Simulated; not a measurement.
# quartet SiNH4 at 5 levels

Wanted: a comparison of 5 runs (U-revPBE/STO-3G, UB2PLYP/STO-3G, UB3LYP/STO-3G, UPBE0/STO-3G, UCCSD(T)/STO-3G) of quartet SiNH4. 

Program for the calculation: unnamed code.

45 further runs of the same task are left out: 45 set aside as unsound or not needed.

## 1. Starting point

SiNH4: 6 atoms, total charge 0, spin state quartet. As SMILES of the parent species, `N[SiH2]`. The coordinates come from a PBE0-D4/def2-TZVP relaxation. This is one conformer, not always the lowest. That shape belongs to the parent species and isn't relaxed for this state.

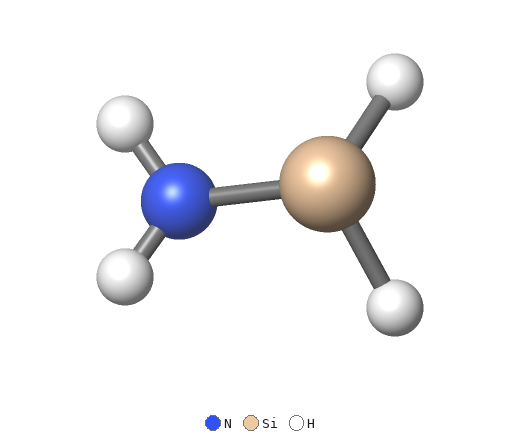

The structure, seen from a chosen angle (nitrogen blue, silicon light orange, hydrogen white).

## 2. A single-point energy at U-revPBE/STO-3G (run 1)

File input.yaml:

```yaml
crystal:
  periodic: [false, false, false]
  atoms:
    - {symbol: "N", position_ang: [-0.062300, -0.863500, 0.020900]}
    - {symbol: Si, position_ang: [0.307400, 0.815300, 0.161600]}
    - {symbol: H, position_ang: [0.565000, -1.475900, -0.476400]}
    - {symbol: H, position_ang: [-0.503600, -1.346500, 0.787600]}
    - {symbol: H, position_ang: [0.657400, 1.307800, -1.204100]}
    - {symbol: H, position_ang: [-0.921600, 1.498900, 0.664300]}
basis:
  gaussian:
    orbitals: STO-3G
magnetization:
  spin_polarized: true
  initial_magnetization: 3
hamiltonian:
  xc: {name: revPBE}
accuracy: high
```

Run with:

```sh
$ dft run input.yaml --threads 1 --pin off --max-ram 2610MiB --events-out events.jsonl --progress --plain --runs-dir runs
```

What it wrote:

```text
Warning: RAYON_NUM_THREADS=1 ignored (pool sized by the plan → 1); use --threads N
Functional definition: revPBE
  name "revPBE"
  parameter kappa = 1.245
  parameter beta = 0.06672455060314922
  exchange = pbe_x(kappa = kappa, mu = beta*pi^2/3)
  correlation = pbe_c(beta = beta)
312 factors; integrals over basis functions are off by at most 1.1e-8 eV
mean field evaluation 1: about -9306.9739 eV, gradient 7.3e0 eV
mean field evaluation 2: about -9307.1238 eV, gradient 6.5e0 eV
mean field evaluation 4: about -9307.5111 eV, gradient 5.6e-1 eV
mean field evaluation 8: about -9307.4827 eV, gradient 1.2e-2 eV
mean field evaluation 16: about -9307.4827 eV, gradient 2.4e-6 eV
mean field -9307.48266317 eV, -342.0436790330 hartree, gradient 5.8e-8 eV, S^2 3.751696; 1 other end points of the search recorded, 0 dependent functions left out
reference -9307.48266554 eV, -342.0436791202 hartree; 14, 11 occupied and 4, 7 virtual orbitals, 312 factors
Total energy: -9307.48266554 eV, -342.0436791202 hartree
```

It took 1.9 s on 1 thread of Arm Neoverse V2, shared host; peak memory 0.13 GiB.

## 3. A single-point energy at UB2PLYP/STO-3G (run 2)

File job.yaml:

```yaml
crystal:
  periodic: [false, false, false]
  atoms:
    - symbol: N
      position_ang: [-0.062300, -0.863500, 0.020900]
    - symbol: Si
      position_ang: [0.307400, 0.815300, 0.161600]
    - symbol: H
      position_ang: [0.565000, -1.475900, -0.476400]
    - symbol: H
      position_ang: [-0.503600, -1.346500, 0.787600]
    - symbol: H
      position_ang: [0.657400, 1.307800, -1.204100]
    - symbol: H
      position_ang: [-0.921600, 1.498900, 0.664300]
basis:
  gaussian: {orbitals: STO-3G}
magnetization: {spin_polarized: true, initial_magnetization: 3}
hamiltonian: {xc: {name: B2PLYP}}
correlation: {frozen_orbitals: {H: 0, "N": 1, Si: 5}}
accuracy: high
```

Run with:

```sh
$ dft run job.yaml --threads 1 --pin off --max-ram 2610MiB --events-out events.jsonl --progress --plain --runs-dir runs
```

What it wrote:

```text
Warning: RAYON_NUM_THREADS=1 ignored (pool sized by the plan → 1); use --threads N
Functional definition: B2PLYP
  name "B2PLYP"
  parameter a = 0.53
  parameter c = 0.27
  exchange = (1 - a)*b88_x + a*exact_x
  correlation = (1 - c)*lyp_c + c*(mp2_os + mp2_ss)
312 factors; integrals over basis functions are off by at most 1.1e-8 eV
mean field evaluation 1: about -9301.5943 eV, gradient 5.3e0 eV
mean field evaluation 2: about -9301.6554 eV, gradient 5.2e0 eV
mean field evaluation 4: about -9302.1452 eV, gradient 8.3e-1 eV
mean field evaluation 8: about -9302.1821 eV, gradient 3.7e-2 eV
mean field evaluation 16: about -9302.1821 eV, gradient 2.4e-5 eV
mean field -9302.18210543 eV, -341.8488871292 hartree, gradient 9.0e-8 eV, S^2 3.751844; 0 other end points of the search recorded, 0 dependent functions left out
6 core orbitals not correlated: weight in the atoms' cores, before any rotation towards them, 0.999 or more for the frozen orbitals, at most 0.000 for the correlated occupied ones
reference -9302.18212262 eV, -341.8488877608 hartree; 8, 5 occupied and 4, 7 virtual orbitals, 312 factors
second order -2.11326556 eV of doubles, -0.00000000 eV of singles
Total energy: -9302.75270432 eV, -341.8698562516 hartree
```

Wall time 2 s (1 thread of Arm Neoverse V2, shared host); peak memory 0.13 GiB.

Runs 3 to 4 aren't shown in full; the table further down has their settings and results.

## 4. The energy at UCCSD(T)/STO-3G (run 5)

File molecule.yaml:

```yaml
crystal:
  periodic: [false, false, false]
  atoms:
    - symbol: N
      position_ang: [-0.062300, -0.863500, 0.020900]
    - symbol: Si
      position_ang: [0.307400, 0.815300, 0.161600]
    - symbol: H
      position_ang: [0.565000, -1.475900, -0.476400]
    - symbol: H
      position_ang: [-0.503600, -1.346500, 0.787600]
    - symbol: H
      position_ang: [0.657400, 1.307800, -1.204100]
    - symbol: H
      position_ang: [-0.921600, 1.498900, 0.664300]
basis:
  gaussian: {orbitals: STO-3G}
magnetization: {spin_polarized: true, initial_magnetization: 3}
correlation: {method: ccsd_t, frozen_orbitals: {H: 0, "N": 1, Si: 5}}
accuracy: high
scf: {omitted_lower_state_checks: [cluster_reference, increment]}
```

Run with:

```sh
$ dft run molecule.yaml --threads 1 --pin off --max-ram 2610MiB --events-out events.jsonl --progress --plain --runs-dir runs
```

What it wrote:

```text
Warning: RAYON_NUM_THREADS=1 ignored (pool sized by the plan → 1); use --threads N
Functional definition: HF
  name "HF"
  exchange = exact_x
  correlation = 0
these checks for a lower state are left out or cut short: cluster_reference, increment
312 factors; integrals over basis functions are off by at most 1.1e-8 eV
mean field evaluation 1: about -9284.7896 eV, gradient 6.5e0 eV
mean field evaluation 2: about -9284.9254 eV, gradient 6.4e0 eV
mean field evaluation 4: about -9285.7108 eV, gradient 1.4e0 eV
mean field evaluation 8: about -9285.8301 eV, gradient 8.5e-4 eV
mean field evaluation 16: about -9280.2245 eV, gradient 9.2e0 eV
mean field evaluation 32: about -9283.3674 eV, gradient 8.5e-2 eV
mean field -9285.82844339 eV, -341.2479011339 hartree, gradient 7.3e-9 eV, S^2 3.758163; 2 other end points of the search recorded, 0 dependent functions left out
6 core orbitals not correlated: weight in the atoms' cores, before any rotation towards them, 1.000 or more for the frozen orbitals, at most 0.000 for the correlated occupied ones
reference -9285.82844339 eV, -341.2479011339 hartree; 8, 5 occupied and 4, 7 virtual orbitals, 312 factors
second order -1.63426902 eV of doubles, -0.00000000 eV of singles
cycle   1  -2.13570703 eV  change   -5.0e-1 eV  update   5.8e-2
cycle   2  -2.41984414 eV  change   -2.8e-1 eV  update   2.6e-2
cycle   3  -2.43694804 eV  change   -1.7e-2 eV  update   8.8e-3
cycle   4  -2.44511377 eV  change   -8.2e-3 eV  update   3.9e-3
cycle   5  -2.44406172 eV  change    1.1e-3 eV  update   1.5e-3
cycle   6  -2.44446247 eV  change   -4.0e-4 eV  update   7.1e-4
cycle   7  -2.44474426 eV  change   -2.8e-4 eV  update   3.0e-4
cycle   8  -2.44451111 eV  change    2.3e-4 eV  update   1.1e-4
cycle   9  -2.44454255 eV  change   -3.1e-5 eV  update   4.7e-5
cycle  10  -2.44454956 eV  change   -7.0e-6 eV  update   2.4e-5
cycle  11  -2.44456440 eV  change   -1.5e-5 eV  update   1.2e-5
cycle  12  -2.44455550 eV  change    8.9e-6 eV  update   5.4e-6
cycle  13  -2.44455529 eV  change    2.1e-7 eV  update   2.5e-6
cycle  14  -2.44455695 eV  change   -1.7e-6 eV  update   1.5e-6
cycle  15  -2.44455718 eV  change   -2.3e-7 eV  update   1.0e-6
cycle  16  -2.44455635 eV  change    8.2e-7 eV  update   5.9e-7
cycle  17  -2.44455621 eV  change    1.5e-7 eV  update   2.5e-7
cycle  18  -2.44455640 eV  change   -2.0e-7 eV  update   1.2e-7
cycle  19  -2.44455646 eV  change   -5.5e-8 eV  update   6.0e-8
cycle  20  -2.44455649 eV  change   -3.8e-8 eV  update   3.1e-8
cycle  21  -2.44455650 eV  change   -6.2e-9 eV  update   2.0e-8
cycle  22  -2.44455613 eV  change    3.7e-7 eV  update   6.8e-8
cycle  23  -2.44455596 eV  change    1.6e-7 eV  update   2.7e-8
cycle  24  -2.44455594 eV  change    2.0e-8 eV  update   9.5e-9
cycle  25  -2.44455594 eV  change  -8.9e-10 eV  update   4.8e-9
cycle  26  -2.44455594 eV  change  -6.6e-10 eV  update   2.2e-9
cycle  27  -2.44455594 eV  change   8.0e-10 eV  update  9.4e-10
perturbative correction -0.01811195 eV, -0.0006656019 hartree
Total energy: -9288.29111128 eV, -341.3384025098 hartree
Checks for a lower state left out: cluster_reference, increment
```

Run time: 0.24 s. Hardware: 1 thread of Arm Neoverse V2, shared host.

## 5. Overview of the runs

| run | level | frozen core orbitals | energy (Eh) | ⟨S²⟩ | wall time |
| --- | --- | --- | --- | --- | --- |
| 1 | U-revPBE/STO-3G | – | -342.043679 | 3.752 | 1.9 s |
| 2 | UB2PLYP/STO-3G | 6 | -341.869856 | 3.752 | 2 s |
| 3 | UB3LYP/STO-3G | – | -342.117849 | 3.751 | 1.7 s |
| 4 | UPBE0/STO-3G | – | -341.937905 | 3.752 | 1.6 s |
| 5 | UCCSD(T)/STO-3G | 6 | -341.338403 | 3.758 | 0.24 s |

## 6. Summary of results

| quantity | value |
| --- | --- |
| run 5: total energy | -341.33840 Eh |
| run 5: correlation energy (6 core orbitals frozen) | -90.5 mEh |
| run 5: (T) correction | -0.67 mEh |
| run 5: ⟨S²⟩ of the reference determinant | 3.758 |
| run 5: T1 diagnostic | 0.009 |

What this shows: Totals of different functionals can't be ranked against each other. In runs 1, 2, 3, 4, 5 the basis is minimal, so the values are rough. All runs together took 7.5 s, the longest 2 s.
